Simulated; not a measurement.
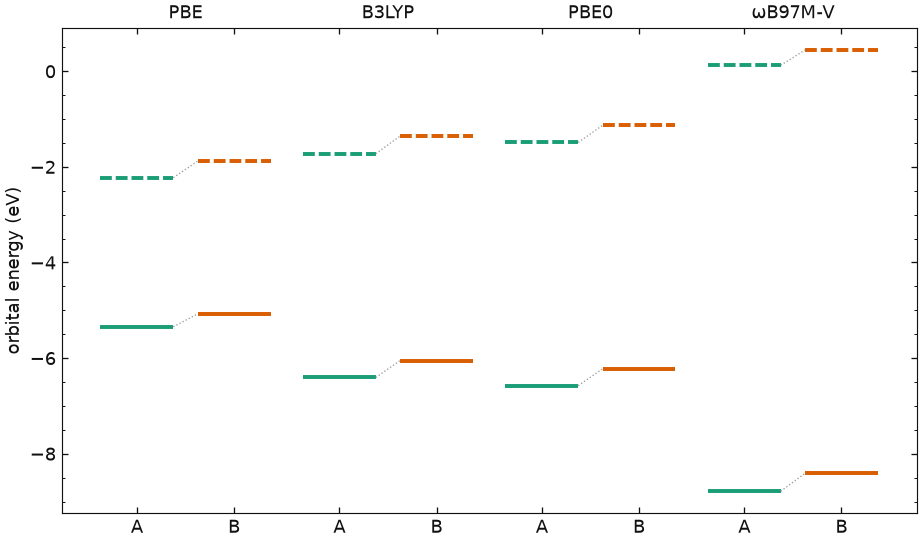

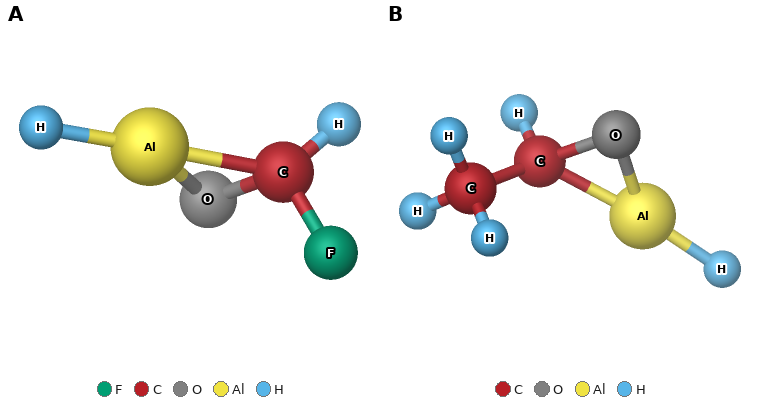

One change: A, CH₂AlFO (SMILES F[C@H]1[O][AlH]1), becomes B, C₂H₅AlO (SMILES C[C@H]1[O][AlH]1). F on C is replaced by CH₃. HOMO (solid) and LUMO (dashed) computed in def2-TZVPP at PBE0-D4/def2-TZVP geometries, both minima by their frequencies, gas phase. Empty levels above zero depend strongly on the basis.

Q: What does the change do to HOMO and LUMO?

A: PBE: the HOMO rises by 0.27 eV, the LUMO rises by 0.35 eV, and the separation goes from 3.12 to 3.19 eV. B3LYP: the HOMO rises by 0.36 eV, the LUMO rises by 0.37 eV, and the separation goes from 4.68 to 4.70 eV. PBE0: the HOMO rises by 0.35 eV, the LUMO rises by 0.36 eV, and the separation goes from 5.09 to 5.09 eV. ωB97M-V: the HOMO rises by 0.37 eV, the LUMO rises by 0.32 eV, and the separation goes from 8.91 to 8.86 eV.

Q: Do the functionals agree on the effect?

A: They agree on the direction for both levels; the HOMO shift lies between 0.27 and 0.37 eV and the LUMO shift between 0.32 and 0.37 eV, while the separations themselves differ by up to 5.8 eV between functionals.
